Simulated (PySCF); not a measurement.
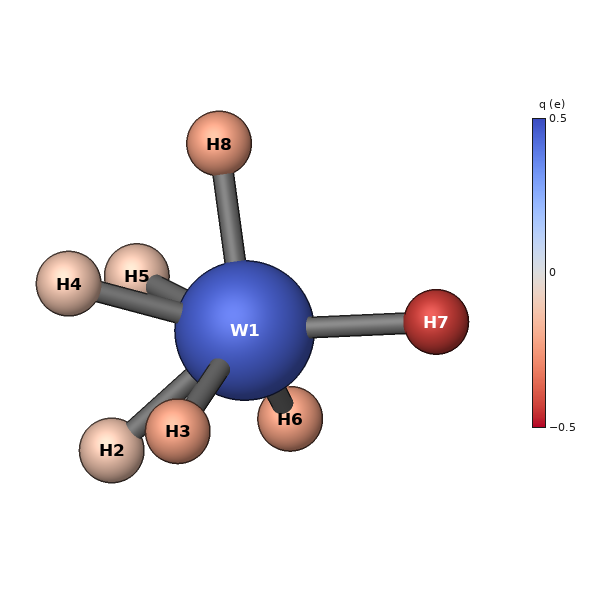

Atoms are coloured by their atomic polar tensor charges. State: charge −1, singlet. Computed geometry: PBE0/def2-TZVPD with core potentials optimisation. Properties computed with RKS-based PBE0, W def2-TZVPD with ECP60, H def2-TZVPD; scalar-relativistic core potentials; density fitting (PySCF 2.14.0).

List the atomic polar tensor charges.

```csv
atom,value (e)
W1,0.45
H2,−0.11
H3,−0.22
H4,−0.11
H5,−0.11
H6,−0.22
H7,−0.44
H8,−0.22
```

The search tried a few shapes and spins; others may lie lower.

Run time: the PySCF run behind this (8 atoms in its input) needed 2.2 min of wall time on 2 threads of Intel Xeon 6975P-C (Granite Rapids). The host was shared with other jobs.
